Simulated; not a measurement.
# Where Cl sits on Cu(100)

Cl atoms on one face of a Cu(100) slab of four planes, one for every nine atoms of the outermost plane. The atoms were relaxed with PBE. Deeper planes are drawn paler.

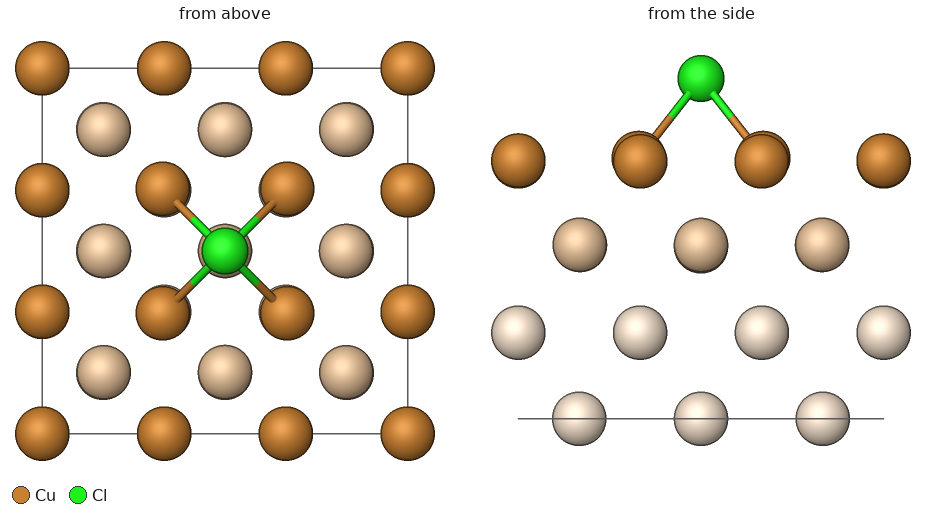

Each Cl sits in a hollow between four atoms, 1.70 Å above the outermost plane of Cu, with Cl–Cu distances of 2.49 Å. Whether another site would be lower in energy isn't told by this run.

Run time: 13 min on 4 threads of Arm Neoverse V1, shared host (relaxation of atoms, PBE, Cu36Cl, 37 atoms, k-mesh 4×4×1, cutoff 420 eV).
